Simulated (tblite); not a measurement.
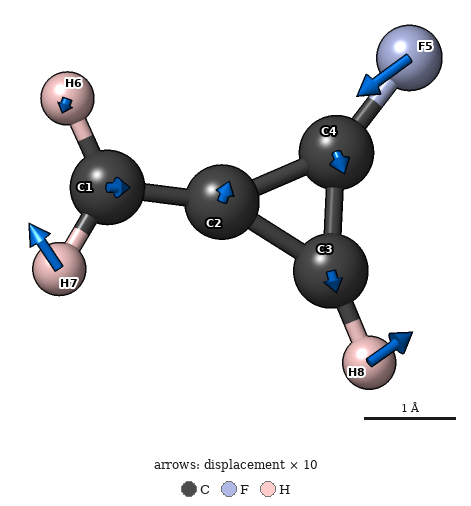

This is a relaxation of C4H3F. The starting structure is drawn; blue arrows show the displacements, 10 times their true length. The two geometries are superimposed by the best rigid fit.

The picture is a ball-and-stick view, seen at a tilt.

These are results of GFN2-xTB geometry optimisation, gas phase in tblite 0.8.0, not measurements. 

### Describe the change and its energy.

The energy falls by 3.39 kcal/mol in 24 geometry steps. The atom that moves furthest after the best rigid fit is F5 (0.075 Å). By element the largest moves are F 0.075 Å, H 0.064 Å, C 0.029 Å. Near-neighbour distances that change, for instance: C4–F5 1.370 → 1.315 Å, C3–H8 1.099 → 1.063 Å, C2–C3 1.449 → 1.475 Å, C1–C2 1.333 → 1.309 Å. Among the angles between lasting bonds that change: H6–C1–H7 123.6° → 117.2°, C2–C1–H7 116.1° → 121.3°, C2–C3–H8 143.7° → 148.8°. Cost: 0.11 s on 1 thread of Intel(R) Xeon(R) Platinum 8259CL CPU @ 2.50GHz, on a shared host.
